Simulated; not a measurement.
## Run report: GeH₃F, molecular dynamics (part 1 of 2)

The run: molecular dynamics of GeH₃F. Method and program: RKS B3LYP-D4/def2-SVP.

One setting was made poor on purpose. It belongs to a series of runs on one base structure; here: dynamics from the start. Figures and captions count atoms from 1; the log counts them from 0 in places.

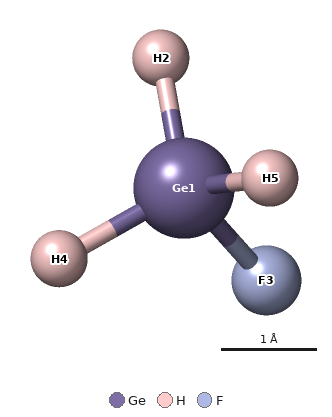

**Figure 1.** The structure as given in the input (ball-and-stick view, seen at a tilt; atoms are numbered from 1 in the order of the input). Sticks mark near contacts.

Input file:
```yaml
crystal:
  periodic: [false, false, false]
  atoms:
    - { symbol: Ge, position_ang: [-0.056416, 0.0, 0.020354] }
    - { symbol: H, position_ang: [0.020116, 0.0, 1.557395] }
    - { symbol: F, position_ang: [1.594344, 0.0, -0.562972] }
    - { symbol: H, position_ang: [-0.716922, 1.277138, -0.528289] }
    - { symbol: H, position_ang: [-0.716922, -1.277138, -0.528289] }
basis:
  gaussian: { orbitals: def2-SVP }
hamiltonian:
  xc: b3lyp
  dispersion: d4
md:
  timestep: 2.5
  n_steps: 40
  ensemble: nvt_nose_hoover
  temperature: 100.0
  initial_velocities: maxwell_boltzmann
  seed: 980410
```

Run on 1 thread of Arm Neoverse V1, 24 GiB of memory available, shared host.

Launch command:
```bash
dft run input.yaml --threads 1 --pin off --max-ram 2048MiB --backend cpu --events-out ev --progress --plain --runs-dir out
```

What the program printed:
```
Engine: dft, aarch64-unknown-linux-gnu
Functional definition: B3LYP
  parameter a0 = 0.2
  parameter ax = 0.72
  parameter ac = 0.81
  exchange = (1 - a0 - ax)*slater_x + ax*b88_x + a0*exact_x
  correlation = (1 - ac)*vwn_rpa_c + ac*lyp_c
648 factors; integrals over basis functions are off by at most 3.6e-4 eV
mean field evaluation 1: about -59274.7146 eV, gradient 3.6e1 eV
mean field evaluation 2: about -59270.2736 eV, gradient 6.5e1 eV
mean field evaluation 4: about -59276.5300 eV, gradient 1.8e0 eV
mean field evaluation 8: about -59276.5354 eV, gradient 1.9e-2 eV
mean field -59276.53542136 eV, -2178.3724976561 hartree, gradient 1.3e-5 eV, S^2 0.000000; 0 other end points of the search recorded, 0 dependent functions left out
the calculation of the forces begins
reference -59276.53561805 eV, -2178.3725048843 hartree; 22, 22 occupied and 39, 39 virtual orbitals, 648 factors
md step     0: t =     0.00 fs  T =   100.0 K  F+E_penalty+E_count = -59276.61481705 eV  E_kin = 0.038778 eV  conserved = -59276.57603905 eV  (25 SCF iters)
these checks for a lower state are left out or cut short: starts, cluster_reference, orbital_swaps, neighbouring_geometries, increment
648 factors; integrals over basis functions are off by at most 3.7e-4 eV
mean field evaluation 16: about -59276.5222 eV, gradient 1.3e0 eV
mean field -59276.52690241 eV, -2178.3721845904 hartree, gradient 7.3e-5 eV, S^2 0.000000; 0 other end points of the search recorded, 0 dependent functions left out
[... from here on the field's lines of each further geometry are left out, up to the last ...]
md step     1: t =     2.50 fs  T =    80.7 K  F+E_penalty+E_count = -59276.60624654 eV  E_kin = 0.031294 eV  conserved = -59276.57495323 eV  (23 SCF iters, 3 dispersion substeps)
md step     2: t =     5.00 fs  T =    51.3 K  F+E_penalty+E_count = -59276.59436058 eV  E_kin = 0.019909 eV  conserved = -59276.57445972 eV  (22 SCF iters, 3 dispersion substeps)
md step     3: t =     7.50 fs  T =    29.5 K  F+E_penalty+E_count = -59276.58649162 eV  E_kin = 0.011441 eV  conserved = -59276.57507166 eV  (24 SCF iters, 3 dispersion substeps)
md step     4: t =    10.00 fs  T =     7.3 K  F+E_penalty+E_count = -59276.57672696 eV  E_kin = 0.002831 eV  conserved = -59276.57392871 eV  (24 SCF iters, 3 dispersion substeps)
md step     5: t =    12.50 fs  T =    14.2 K  F+E_penalty+E_count = -59276.57950792 eV  E_kin = 0.005518 eV  conserved = -59276.57403426 eV  (21 SCF iters, 3 dispersion substeps)
md step     6: t =    15.00 fs  T =    45.5 K  F+E_penalty+E_count = -59276.59300605 eV  E_kin = 0.017651 eV  conserved = -59276.57544688 eV  (23 SCF iters, 3 dispersion substeps)
md step     7: t =    17.50 fs  T =    62.9 K  F+E_penalty+E_count = -59276.59898638 eV  E_kin = 0.024404 eV  conserved = -59276.57477275 eV  (22 SCF iters, 3 dispersion substeps)
md step     8: t =    20.00 fs  T =    76.7 K  F+E_penalty+E_count = -59276.60429868 eV  E_kin = 0.029743 eV  conserved = -59276.57488518 eV  (23 SCF iters, 3 dispersion substeps)
md step     9: t =    22.50 fs  T =    81.9 K  F+E_penalty+E_count = -59276.60703970 eV  E_kin = 0.031756 eV  conserved = -59276.57578098 eV  (22 SCF iters, 3 dispersion substeps)
md step    10: t =    25.00 fs  T =    59.0 K  F+E_penalty+E_count = -59276.59668094 eV  E_kin = 0.022878 eV  conserved = -59276.57445802 eV  (22 SCF iters, 3 dispersion substeps)
md step    11: t =    27.50 fs  T =    42.1 K  F+E_penalty+E_count = -59276.58978275 eV  E_kin = 0.016310 eV  conserved = -59276.57425110 eV  (23 SCF iters, 3 dispersion substeps)
md step    12: t =    30.00 fs  T =    40.1 K  F+E_penalty+E_count = -59276.58978263 eV  E_kin = 0.015566 eV  conserved = -59276.57510707 eV  (23 SCF iters, 3 dispersion substeps)
md step    13: t =    32.50 fs  T =    34.7 K  F+E_penalty+E_count = -59276.58661974 eV  E_kin = 0.013438 eV  conserved = -59276.57418603 eV  (23 SCF iters, 3 dispersion substeps)
md step    14: t =    35.00 fs  T =    45.4 K  F+E_penalty+E_count = -59276.59096754 eV  E_kin = 0.017597 eV  conserved = -59276.57451100 eV  (23 SCF iters, 3 dispersion substeps)
md step    15: t =    37.50 fs  T =    61.5 K  F+E_penalty+E_count = -59276.59814149 eV  E_kin = 0.023851 eV  conserved = -59276.57562738 eV  (23 SCF iters, 3 dispersion substeps)
md step    16: t =    40.00 fs  T =    54.4 K  F+E_penalty+E_count = -59276.59407727 eV  E_kin = 0.021088 eV  conserved = -59276.57455275 eV  (23 SCF iters, 3 dispersion substeps)
md step    17: t =    42.50 fs  T =    47.7 K  F+E_penalty+E_count = -59276.59129333 eV  E_kin = 0.018516 eV  conserved = -59276.57455321 eV  (23 SCF iters, 3 dispersion substeps)
md step    18: t =    45.00 fs  T =    45.2 K  F+E_penalty+E_count = -59276.59065360 eV  E_kin = 0.017546 eV  conserved = -59276.57509056 eV  (24 SCF iters, 3 dispersion substeps)
md step    19: t =    47.50 fs  T =    37.5 K  F+E_penalty+E_count = -59276.58630520 eV  E_kin = 0.014523 eV  conserved = -59276.57396182 eV  (23 SCF iters, 3 dispersion substeps)
md step    20: t =    50.00 fs  T =    51.8 K  F+E_penalty+E_count = -59276.59204715 eV  E_kin = 0.020091 eV  conserved = -59276.57436458 eV  (22 SCF iters, 3 dispersion substeps)
md step    21: t =    52.50 fs  T =    76.6 K  F+E_penalty+E_count = -59276.60242342 eV  E_kin = 0.029705 eV  conserved = -59276.57547394 eV  (23 SCF iters, 3 dispersion substeps)
md step    22: t =    55.00 fs  T =    81.5 K  F+E_penalty+E_count = -59276.60303857 eV  E_kin = 0.031619 eV  conserved = -59276.57461656 eV  (23 SCF iters, 3 dispersion substeps)
md step    23: t =    57.50 fs  T =    80.2 K  F+E_penalty+E_count = -59276.60248282 eV  E_kin = 0.031081 eV  conserved = -59276.57506386 eV  (22 SCF iters, 3 dispersion substeps)
md step    24: t =    60.00 fs  T =    62.8 K  F+E_penalty+E_count = -59276.59560335 eV  E_kin = 0.024357 eV  conserved = -59276.57533062 eV  (23 SCF iters, 3 dispersion substeps)
md step    25: t =    62.50 fs  T =    27.1 K  F+E_penalty+E_count = -59276.57998888 eV  E_kin = 0.010512 eV  conserved = -59276.57383848 eV  (23 SCF iters, 3 dispersion substeps)
md step    26: t =    65.00 fs  T =    13.8 K  F+E_penalty+E_count = -59276.57492779 eV  E_kin = 0.005345 eV  conserved = -59276.57407848 eV  (23 SCF iters, 3 dispersion substeps)
md step    27: t =    67.50 fs  T =    20.9 K  F+E_penalty+E_count = -59276.57819946 eV  E_kin = 0.008106 eV  conserved = -59276.57471233 eV  (23 SCF iters, 3 dispersion substeps)
md step    28: t =    70.00 fs  T =    35.8 K  F+E_penalty+E_count = -59276.58271019 eV  E_kin = 0.013871 eV  conserved = -59276.57367321 eV  (23 SCF iters, 3 dispersion substeps)
md step    29: t =    72.50 fs  T =    76.3 K  F+E_penalty+E_count = -59276.59929262 eV  E_kin = 0.029593 eV  conserved = -59276.57497978 eV  (23 SCF iters, 3 dispersion substeps)
md step    30: t =    75.00 fs  T =   106.4 K  F+E_penalty+E_count = -59276.61101891 eV  E_kin = 0.041272 eV  conserved = -59276.57577409 eV  (23 SCF iters, 3 dispersion substeps)
md step    31: t =    77.50 fs  T =   100.6 K  F+E_penalty+E_count = -59276.60665833 eV  E_kin = 0.039004 eV  conserved = -59276.57453753 eV  (23 SCF iters, 3 dispersion substeps)
md step    32: t =    80.00 fs  T =    87.4 K  F+E_penalty+E_count = -59276.60118652 eV  E_kin = 0.033875 eV  conserved = -59276.57498014 eV  (22 SCF iters, 3 dispersion substeps)
md step    33: t =    82.50 fs  T =    58.3 K  F+E_penalty+E_count = -59276.58948545 eV  E_kin = 0.022614 eV  conserved = -59276.57516196 eV  (22 SCF iters, 3 dispersion substeps)
md step    34: t =    85.00 fs  T =    16.6 K  F+E_penalty+E_count = -59276.57099715 eV  E_kin = 0.006450 eV  conserved = -59276.57316737 eV  (22 SCF iters, 3 dispersion substeps)
md step    35: t =    87.50 fs  T =    13.7 K  F+E_penalty+E_count = -59276.57055570 eV  E_kin = 0.005328 eV  conserved = -59276.57399028 eV  (23 SCF iters, 3 dispersion substeps)
md step    36: t =    90.00 fs  T =    34.9 K  F+E_penalty+E_count = -59276.57929161 eV  E_kin = 0.013543 eV  conserved = -59276.57475081 eV  (23 SCF iters, 3 dispersion substeps)
md step    37: t =    92.50 fs  T =    56.3 K  F+E_penalty+E_count = -59276.58623967 eV  E_kin = 0.021816 eV  conserved = -59276.57389322 eV  (23 SCF iters, 3 dispersion substeps)
md step    38: t =    95.00 fs  T =    91.8 K  F+E_penalty+E_count = -59276.60034021 eV  E_kin = 0.035603 eV  conserved = -59276.57498658 eV  (23 SCF iters, 3 dispersion substeps)
md step    39: t =    97.50 fs  T =   108.7 K  F+E_penalty+E_count = -59276.60650332 eV  E_kin = 0.042160 eV  conserved = -59276.57566396 eV  (22 SCF iters, 3 dispersion substeps)
the calculation of the forces begins
reference -59276.51660390 eV, -2178.3718061272 hartree; 22, 22 occupied and 39, 39 virtual orbitals, 648 factors
648 factors; integrals over basis functions are off by at most 3.6e-4 eV
mean field -59276.51640812 eV, -2178.3717989326 hartree, gradient 7.1e-5 eV, S^2 0.000000; 1 other end points of the search recorded, 0 dependent functions left out
the calculation of the forces begins
reference -59276.51660390 eV, -2178.3718061272 hartree; 22, 22 occupied and 39, 39 virtual orbitals, 648 factors
md step    40: t =   100.00 fs  T =    88.4 K  F+E_penalty+E_count = -59276.59579082 eV  E_kin = 0.034282 eV  conserved = -59276.57388903 eV  (24 SCF iters, 3 dispersion substeps)
```

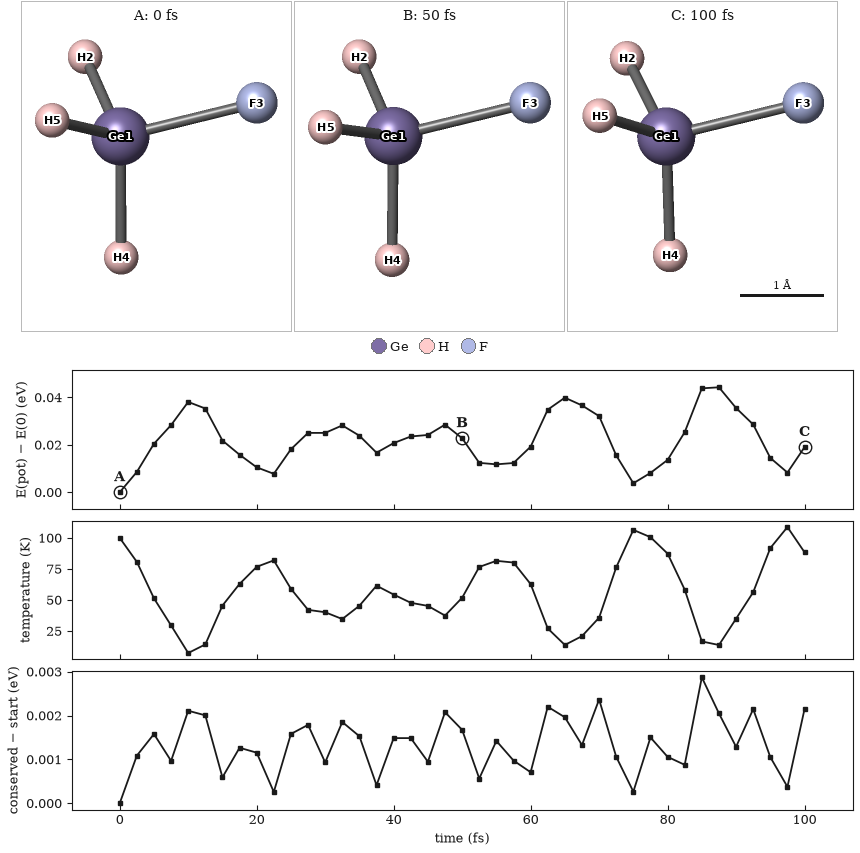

**Figure 2.** Frames of the molecular dynamics (ball-and-stick, seen at a tilt) above the curves, on which the letters mark them. The trajectory kept here has 41 frames over 100 fs. The temperature starts at 100 K, ranges from 7 to 109 K and averages 61 K over the second half. The potential energy ends 0.019 eV above its first value. The conserved quantity stays within 0.0029 eV. After an unweighted best fit of the last frame on the first, the root-mean-square displacement is 0.04 Å.

```
Total energy: -59276.59598659 eV, -2178.3747233875 hartree
Atom 0 at    -0.058391     0.000012     0.020294 Å, force     0.488928     0.040709     0.184101 eV/Å
Atom 1 at    -0.032256    -0.008416     1.555777 Å, force     0.106542     0.027767     0.092181 eV/Å
Atom 2 at     1.599885     0.000382    -0.566640 Å, force    -0.169026    -0.004661     0.135854 eV/Å
Atom 3 at    -0.670842     1.294201    -0.497425 Å, force    -0.200270     0.146193    -0.176545 eV/Å
Atom 4 at    -0.672758    -1.293826    -0.484073 Å, force    -0.226173    -0.210008    -0.235590 eV/Å
Dipole moment:    -0.426730     0.001391     0.130757 e Å
```

Trajectory as extended XYZ (Å, eV, eV/Å), 41 frames, from step=0 to step=40:
```
5
Properties=species:S:1:pos:R:3:forces:R:3 step=0 time_fs=0.0 energy=-59276.61482 temperature=100.0
Ge   -0.0564    0.0000    0.0204    0.0077   0.0000  -0.0027
H     0.0201    0.0000    1.5574   -0.0028   0.0000   0.0007
F     1.5943    0.0000   -0.5630    0.0004   0.0000  -0.0001
H    -0.7169    1.2771   -0.5283   -0.0027  -0.0002   0.0010
H    -0.7169   -1.2771   -0.5283   -0.0027   0.0002   0.0010
5
Properties=species:S:1:pos:R:3:forces:R:3 step=1 time_fs=2.5 energy=-59276.60625 temperature=80.7
Ge   -0.0570    0.0000    0.0204   -0.1082  -0.0303  -0.1520
H     0.0620    0.0058    1.5587   -0.0898  -0.0173  -0.0770
F     1.5977   -0.0001   -0.5616   -0.1182   0.0022  -0.0343
H    -0.7491    1.2717   -0.5399    0.1467  -0.1309   0.1104
H    -0.7481   -1.2730   -0.5481    0.1695   0.1763   0.1529
5
Properties=species:S:1:pos:R:3:forces:R:3 step=2 time_fs=5.0 energy=-59276.59436 temperature=51.3
Ge   -0.0576   -0.0001    0.0204   -0.0543  -0.0157  -0.1898
H     0.0985    0.0106    1.5554   -0.1626  -0.0300  -0.0824
F     1.6006   -0.0002   -0.5604   -0.2114   0.0042  -0.0697
H    -0.7724    1.2584   -0.5449    0.2042  -0.0960   0.1419
H    -0.7692   -1.2583   -0.5589    0.2242   0.1375   0.2000
5
Properties=species:S:1:pos:R:3:forces:R:3 step=3 time_fs=7.5 energy=-59276.58649 temperature=29.5
Ge   -0.0584   -0.0002    0.0201    0.1833   0.0403  -0.1116
H     0.1253    0.0136    1.5472   -0.2060  -0.0364   0.0012
F     1.6029   -0.0002   -0.5594   -0.2729   0.0061  -0.1029
H    -0.7836    1.2393   -0.5414    0.1527   0.1006   0.0856
H    -0.7769   -1.2354   -0.5576    0.1429  -0.1106   0.1278
5
Properties=species:S:1:pos:R:3:forces:R:3 step=4 time_fs=10.0 energy=-59276.57673 temperature=7.3
Ge   -0.0589   -0.0002    0.0198    0.4375   0.0990  -0.0006
H     0.1398    0.0144    1.5390   -0.2191  -0.0370   0.1071
F     1.6043   -0.0003   -0.5587   -0.3066   0.0075  -0.1269
H    -0.7856    1.2263   -0.5328    0.0666   0.2969   0.0029
H    -0.7760   -1.2191   -0.5487    0.0216  -0.3664   0.0175
5
Properties=species:S:1:pos:R:3:forces:R:3 step=5 time_fs=12.5 energy=-59276.57951 temperature=14.2
Ge   -0.0591   -0.0002    0.0195    0.4640   0.0921   0.0253
H     0.1412    0.0130    1.5372   -0.2134  -0.0334   0.1359
F     1.6048   -0.0003   -0.5584   -0.3197   0.0082  -0.1343
H    -0.7837    1.2310   -0.5240    0.0567   0.2845  -0.0198
H    -0.7739   -1.2247   -0.5388    0.0124  -0.3514  -0.0071
5
Properties=species:S:1:pos:R:3:forces:R:3 step=6 time_fs=15.0 energy=-59276.59301 temperature=45.5
Ge   -0.0589   -0.0001    0.0192    0.2603   0.0199  -0.0089
H     0.1299    0.0096    1.5436   -0.1949  -0.0263   0.0558
F     1.6042   -0.0003   -0.5586   -0.3116   0.0079  -0.1238
H    -0.7783    1.2527   -0.5163    0.1273   0.0620   0.0210
H    -0.7710   -1.2513   -0.5292    0.1189  -0.0635   0.0559
5
Properties=species:S:1:pos:R:3:forces:R:3 step=7 time_fs=17.5 energy=-59276.59899 temperature=62.9
Ge   -0.0585    0.0000    0.0189    0.0647  -0.0467   0.0211
H     0.1068    0.0046    1.5533   -0.1557  -0.0146  -0.0577
F     1.6026   -0.0002   -0.5591   -0.2733   0.0071  -0.1011
H    -0.7653    1.2782   -0.5074    0.1717  -0.1576   0.0468
H    -0.7609   -1.2818   -0.5163    0.1926   0.2118   0.0909
5
Properties=species:S:1:pos:R:3:forces:R:3 step=8 time_fs=20.0 energy=-59276.60430 temperature=76.7
Ge   -0.0580    0.0001    0.0187    0.0375  -0.0654   0.1474
H     0.0743   -0.0013    1.5596   -0.0909   0.0016  -0.1037
F     1.6002   -0.0002   -0.5600   -0.1979   0.0058  -0.0732
H    -0.7420    1.2944   -0.4957    0.1146  -0.2020   0.0027
H    -0.7393   -1.2997   -0.4979    0.1367   0.2600   0.0268
5
Properties=species:S:1:pos:R:3:forces:R:3 step=9 time_fs=22.5 energy=-59276.60704 temperature=81.9
Ge   -0.0575    0.0002    0.0185    0.1622  -0.0317   0.3131
H     0.0363   -0.0070    1.5597   -0.0103   0.0197  -0.0491
F     1.5971   -0.0001   -0.5611   -0.0892   0.0041  -0.0436
H    -0.7118    1.2984   -0.4837   -0.0301  -0.0620  -0.1011
H    -0.7095   -1.3021   -0.4778   -0.0326   0.0699  -0.1193
```

Cost: the B3LYP-D4/def2-SVP dynamics run behind this (5 atoms in its input) took 60 s of wall time on one thread of Arm Neoverse V1. The machine was shared with other jobs. The program was a development build.
